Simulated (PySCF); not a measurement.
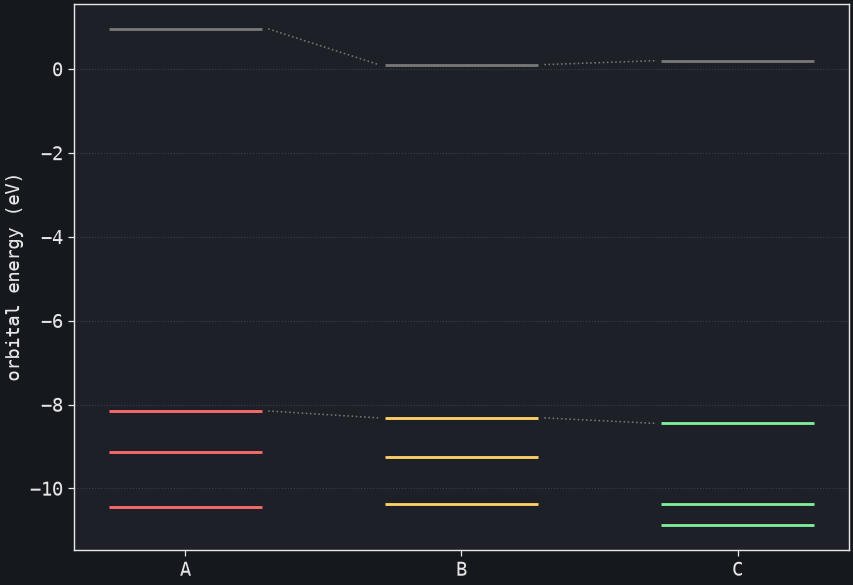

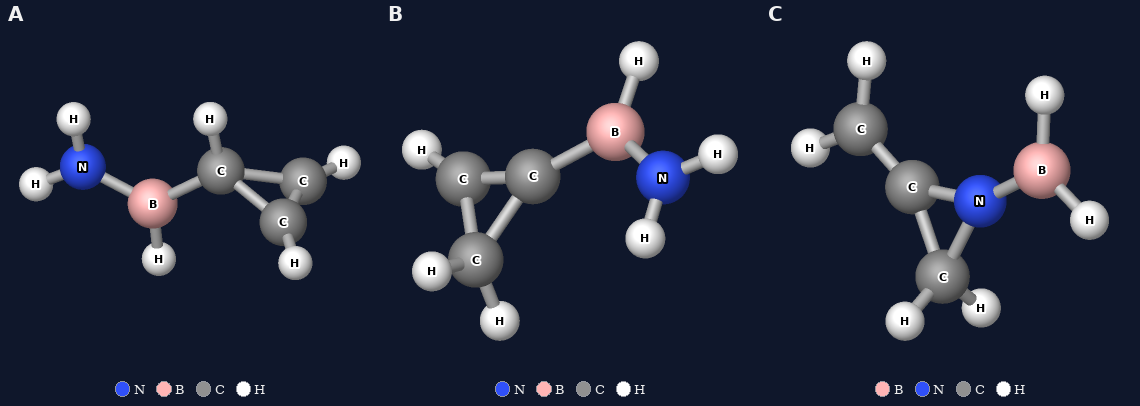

Related molecules: A is C₃H₆BN, SMILES NBC1C=C1; B is C₃H₆BN, SMILES NBC1=CC1; C is C₃H₆BN, SMILES BN1CC1=C. Frontier orbital energies, CAM-B3LYP/def2-SVPD, PySCF 2.14.0, at a GFN2-xTB geometry (no frequency check); drawn are at most three filled levels and, in grey, the LUMO with any level within 0.03 eV of it; dotted lines join the HOMOs and the LUMOs.

Question: What does the change do to the frontier levels?

Answer: From A to B the HOMO falls by 0.17 eV and the LUMO falls by 0.85 eV, so the separation goes from 9.11 to 8.42 eV. From A to C the HOMO falls by 0.30 eV and the LUMO falls by 0.76 eV, so the separation goes from 9.11 to 8.65 eV.

Limits of at least one run: empty levels above zero depend strongly on the basis; one conformer of a flexible molecule; the tight-binding geometry is rougher than a DFT one and adds to the error.

Run times: 3 timed runs behind this (TDDFT CAM-B3LYP/def2-SVPD; inputs of 11 atoms) took 27 to 32 s of wall time each, on one thread of Arm Neoverse N1. The hosts were shared, so the times are rough.
